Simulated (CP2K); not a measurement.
**doublet C2H8OSi+ at 3 levels**

Wanted: a comparison of 3 runs (PM3, GFN2-xTB, GFN1-xTB) of doublet C2H8OSi+. 

The results are computed with CP2K 2026.2.

1 further run of the same task is left out (set aside as unsound or not needed).

### Step 1. The system as given

C2H8OSi+: 12 atoms, total charge +1, spin state doublet. As SMILES of the parent species, `CC[SiH2]O`. The shape is that of a PBE0-D4/def2-TZVP optimisation. This is one conformer, not always the lowest. That shape belongs to the parent species and isn't relaxed for this state.

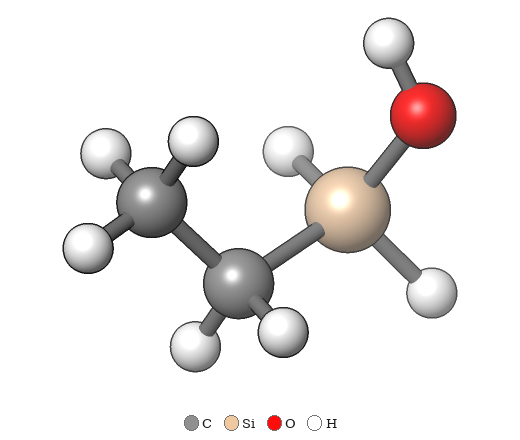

The structure, seen from a chosen angle (carbon grey, silicon light orange, oxygen red, hydrogen white).

### Step 2. The energy at PM3 (run 1)

File molecule.xyz:

```xyz
12

C     -1.462000    -0.315100    -0.130400
C     -0.193100    -0.595200     0.670600
Si     1.348100     0.138200    -0.088600
O      1.258000     1.782700    -0.229600
H     -1.384700    -0.701300    -1.150800
H     -1.659100     0.758300    -0.198700
H     -2.341400    -0.775300     0.326800
H     -0.292100    -0.210900     1.691700
H     -0.031100    -1.675800     0.767200
H      1.555800    -0.473500    -1.435500
H      2.530600    -0.124900     0.769100
H      0.748100     2.137600    -0.957900
```

File gas.inp:

```
&FORCE_EVAL
 METHOD QS
 &DFT
  CHARGE 1
  MULTIPLICITY 2
  UNRESTRICTED_KOHN_SHAM T
  &QS
   METHOD PM3
   EPS_DEFAULT 1.0E-10
   &SE
    &COULOMB
     CUTOFF [angstrom] 50
     RC_RANGE [angstrom] 0
    &END
    &EXCHANGE
     CUTOFF [angstrom] 50
     RC_RANGE [angstrom] 0
    &END
   &END
  &END
  &POISSON
   PERIODIC NONE
   POISSON_SOLVER ANALYTIC
  &END
  &SCF
   SCF_GUESS ATOMIC
   EPS_SCF 1.0E-06
   MAX_SCF 40
   &OT ON
    MINIMIZER CG
    PRECONDITIONER FULL_SINGLE_INVERSE
   &END
   &OUTER_SCF
    EPS_SCF 1.0E-06
    MAX_SCF 10
   &END
  &END
  &PRINT
   &MOMENTS
    PERIODIC F
    REFERENCE COM
    MAX_MOMENT 1
   &END
   &MO_CUBES
    NLUMO 3
    NHOMO -1
    WRITE_CUBE F
   &END
   &HIRSHFELD OFF
   &END
  &END
 &END
 &SUBSYS
  &CELL
   ABC [angstrom] 14.9 13.8 13.1
   PERIODIC NONE
  &END
  &TOPOLOGY
   COORD_FILE_NAME molecule.xyz
   COORD_FILE_FORMAT XYZ
   &CENTER_COORDINATES
   &END
  &END
 &END
&END

&GLOBAL
 PROJECT_NAME gas
 RUN_TYPE ENERGY
 PRINT_LEVEL MEDIUM
&END
```

Started as:

```console
$ OMP_NUM_THREADS=1 cp2k.psmp gas.inp > gas.out
```

What it wrote:

```text
CP2K| version string:                                       CP2K version 2026.2
[...]
 GLOBAL| Method name                                                        CP2K
[...]
 GLOBAL| Run type                                                         ENERGY
[...]
                             - Atoms:                                         12
[...]
                             - Spherical basis functions:                     24
[...]
 Number of electrons:                                                         13
[...]
     1 OT CG       0.80E-01    0.0     0.16500563       -20.9095945281 -2.09E+01
[...]
    37 OT CG       0.58E+00    0.0     0.00000096       -26.4026657649 -3.23E-10
  *** SCF run converged in    37 steps ***
  Core-core repulsion energy [eV]:                           1575.30858984902443
  Core Hamiltonian energy [eV]:                             -1086.24150071646773
  Two-electron integral energy [eV]:                        -2415.04032419757459
  Electronic energy [eV]:                                   -2293.76166281525502
  Total energy [eV]:                                         -718.45307296623071
  Atomic reference energy [eV]:                               724.35561327913092
  Heat of formation [kcal/mol]:                               136.11582399978002
[...]
 SE_DIPOLE| Moment [Debye]          0.33537278       0.62718826       0.77420724
 SE_DIPOLE| Derivative [a.u.]       0.00000000       0.00000000       0.00000000
 *** WARNING in qs_scf_post_se.F:140 :: Printing of MO cube files not ***
 *** implemented for Semi-Empirical method.                           ***
 ENERGY| Total FORCE_EVAL ( QS ) energy [hartree]            -26.402665764943336
[...]
```

Run time: 3.3 s. Hardware: 1 thread of Intel Xeon at 2.70GHz, shared host; peak memory 0.19 GiB.

### Step 3. The energy at GFN2-xTB (run 2)

File molecule.inp:

```
&GLOBAL
    PROJECT_NAME molecule
    RUN_TYPE ENERGY
    PRINT_LEVEL MEDIUM
&END GLOBAL

&FORCE_EVAL
    METHOD QS
    &DFT
        CHARGE 1
        MULTIPLICITY 2
        SPIN_POLARIZED T
        &QS
            METHOD XTB
            EPS_DEFAULT 1.0E-10
            &XTB
                GFN_TYPE TBLITE
                &TBLITE
                    METHOD GFN2
                &END TBLITE
                CHECK_ATOMIC_CHARGES F
            &END XTB
        &END QS
        &POISSON
            PERIODIC NONE
            POISSON_SOLVER ANALYTIC
        &END POISSON
        &SCF
            SCF_GUESS ATOMIC
            EPS_SCF 1.0E-07
            MAX_SCF 150
            ADDED_MOS 2
            &DIAGONALIZATION
                ALGORITHM STANDARD
            &END DIAGONALIZATION
            &MIXING
                METHOD DIRECT_P_MIXING
                ALPHA 0.4
            &END MIXING
            &SMEAR ON
                METHOD FERMI_DIRAC
                ELECTRONIC_TEMPERATURE [K] 300
                FIXED_MAGNETIC_MOMENT 1.0
            &END SMEAR
        &END SCF
        &PRINT
            &MOMENTS
                PERIODIC F
                REFERENCE COM
                MAX_MOMENT 1
            &END MOMENTS
            &MO ON
                ENERGIES T
                OCCUPATION_NUMBERS T
                NDIGITS 6
                &EACH
                    QS_SCF 0
                &END EACH
                ADD_LAST NUMERIC
            &END MO
            &HIRSHFELD OFF
            &END HIRSHFELD
        &END PRINT
    &END DFT
    &SUBSYS
        &CELL
            ABC [angstrom] 12.9 11.8 11.1
            PERIODIC NONE
        &END CELL
        &COORD
            C     -1.462000    -0.315100    -0.130400
            C     -0.193100    -0.595200     0.670600
            Si     1.348100     0.138200    -0.088600
            O      1.258000     1.782700    -0.229600
            H     -1.384700    -0.701300    -1.150800
            H     -1.659100     0.758300    -0.198700
            H     -2.341400    -0.775300     0.326800
            H     -0.292100    -0.210900     1.691700
            H     -0.031100    -1.675800     0.767200
            H      1.555800    -0.473500    -1.435500
            H      2.530600    -0.124900     0.769100
            H      0.748100     2.137600    -0.957900
        &END COORD
        &TOPOLOGY
            &CENTER_COORDINATES
            &END CENTER_COORDINATES
        &END TOPOLOGY
    &END SUBSYS
&END FORCE_EVAL
```

Started as:

```console
$ OMP_NUM_THREADS=1 cp2k.psmp -i molecule.inp -o molecule.out
```

What it wrote:

```text
CP2K| version string:                                       CP2K version 2026.2
[...]
 GLOBAL| Method name                                                        CP2K
[...]
 GLOBAL| Run type                                                         ENERGY
[...]
                             - Atoms:                                         12
[...]
                             - Spherical basis functions:                     29
[...]
 Number of electrons:                                                         13
[...]
  *** SCF run converged in    28 steps ***
[...]
  Fermi energy:                                                -0.51270232429635
[...]
 TB_DIPOLE| Moment [Debye]         -1.47543243      -1.77377546      -0.65326359
 TB_DIPOLE| Derivative [a.u.]       0.00000000       0.00000000       0.00000000
[...]
 ENERGY| Total FORCE_EVAL ( QS ) energy [hartree]            -13.698686864505980
[...]
```

Wall time 1.3 s (1 thread of Intel Xeon at 2.70GHz, shared host); peak memory 0.19 GiB.

### Step 4. The energy at GFN1-xTB (run 3)

molecule.xyz is that of step 2.

File molecule.inp:

```
&FORCE_EVAL
   METHOD QUICKSTEP
   &DFT
      CHARGE 1
      MULTIPLICITY 2
      LSD T
      ! Quickstep
      &QS
         METHOD XTB
         EPS_DEFAULT 1.0E-10
         &XTB
            GFN_TYPE TBLITE
            &TBLITE
               METHOD GFN1
            &END
            CHECK_ATOMIC_CHARGES F
         &END
      &END
      ! no periodic images
      &POISSON
         PERIODIC NONE
         POISSON_SOLVER ANALYTIC
      &END
      ! self-consistent field
      &SCF
         SCF_GUESS ATOMIC
         EPS_SCF 1.0E-06
         MAX_SCF 150
         ADDED_MOS 4
         &DIAGONALIZATION
            ALGORITHM STANDARD
         &END
         &MIXING
            METHOD DIRECT_P_MIXING
            ALPHA 0.4
         &END
         &SMEAR ON
            METHOD FERMI_DIRAC
            ELECTRONIC_TEMPERATURE [K] 300
            FIXED_MAGNETIC_MOMENT 1.0
         &END
      &END
      ! extra output
      &PRINT
         &MOMENTS
            PERIODIC F
            REFERENCE COM
            MAX_MOMENT 1
         &END
         &MO ON
            ENERGIES T
            OCCUPATION_NUMBERS T
            NDIGITS 6
            &EACH
               QS_SCF 0
            &END
            ADD_LAST NUMERIC
         &END
         &HIRSHFELD OFF
         &END
      &END
   &END
   &SUBSYS
      ! vacuum box
      &CELL
         ABC 20.9 19.8 19.1
         PERIODIC NONE
      &END
      &TOPOLOGY
         COORD_FILE_NAME molecule.xyz
         COORD_FILE_FORMAT XYZ
         &CENTER_COORDINATES
         &END
      &END
   &END
&END

&GLOBAL
   PROJECT_NAME molecule
   RUN_TYPE ENERGY
   PRINT_LEVEL MEDIUM
&END
```

Started as:

```console
$ OMP_NUM_THREADS=1 cp2k.psmp molecule.inp > molecule.out
```

What it wrote:

```text
CP2K| version string:                                       CP2K version 2026.2
[...]
 GLOBAL| Method name                                                        CP2K
[...]
 GLOBAL| Run type                                                         ENERGY
[...]
                             - Atoms:                                         12
[...]
                             - Spherical basis functions:                     37
[...]
 Number of electrons:                                                         13
[...]
  *** SCF run converged in    19 steps ***
[...]
  Fermi energy:                                                -0.52323757102329
[...]
 TB_DIPOLE| Moment [Debye]         -1.85049955      -2.08551244      -0.43250679
 TB_DIPOLE| Derivative [a.u.]       0.00000000       0.00000000       0.00000000
[...]
 ENERGY| Total FORCE_EVAL ( QS ) energy [hartree]            -14.648596077124708
[...]
```

Run time: 1.3 s. Hardware: 1 thread of Intel Xeon at 2.70GHz, shared host; peak memory 0.19 GiB.

### Step 5. The series

| run | level | SCF convergence threshold | iteration cap | energy (Eh) | wall time |
| --- | --- | --- | --- | --- | --- |
| 1 | PM3 | 1e-06 | 40 | -26.402666 | 3.3 s |
| 2 | GFN2-xTB | 1e-07 | 150 | -13.698687 | 1.3 s |
| 3 | GFN1-xTB | 1e-06 | 150 | -14.648596 | 1.3 s |

### Step 6. Outcome

| quantity | value |
| --- | --- |
| run 3: total energy | -14.64860 Eh |
| run 3: HOMO energy (highest over α and β) | -17.44 eV |
| run 3: LUMO energy (lowest over α and β) | -17.23 eV |
| run 3: dispersion energy | -9.44 kJ/mol |

What this shows: Force-field and semi-empirical energies have zeros of their own, so their totals don't compare. All runs together took 6 s, the longest 3.3 s.
